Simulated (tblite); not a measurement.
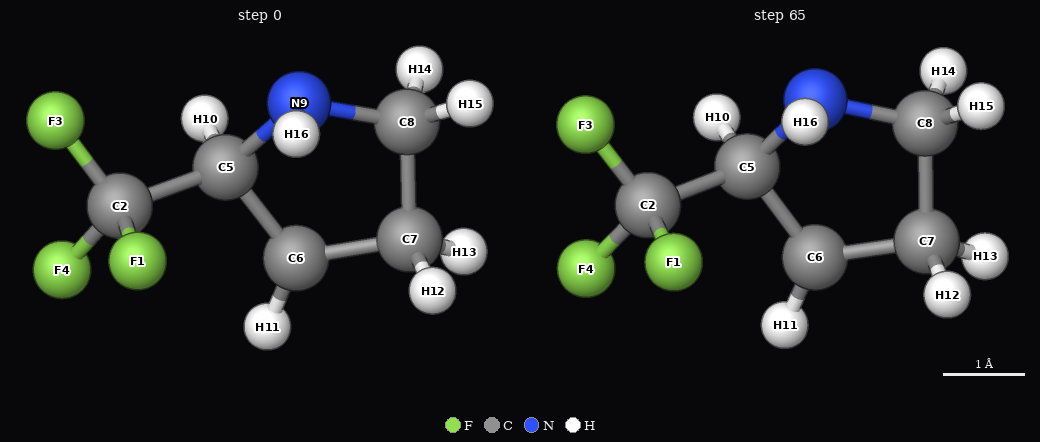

The structure of C5H7F3N (multiplicity 2) before (left) and after (right) a relaxation, at one scale.

Style: ball-and-stick. Shown at a tilt.

Theory: tblite 0.8.0, GFN2-xTB geometry optimisation, gas phase. 

Q: Summarise the run.

A: After 65 geometry steps the energy has fallen by 0.161 eV. The largest move after the best rigid fit is that of H16, 0.22 Å. Largest moves by element: H 0.22 Å, F 0.20 Å, N 0.10 Å, C 0.10 Å. Near-neighbour distances that change, for instance: C2–F3 1.373 → 1.340 Å, C5–N9 1.490 → 1.462 Å, C2–C5 1.553 → 1.529 Å, C5–C6 1.511 → 1.490 Å. Bond angles that change, for instance: C2–C5–N9 116.4° → 111.3°, C6–C5–H10 107.7° → 112.3°, C6–C5–N9 102.9° → 106.4°. Cost: 0.4 s on 1 thread of Arm Neoverse V1 (shared host).
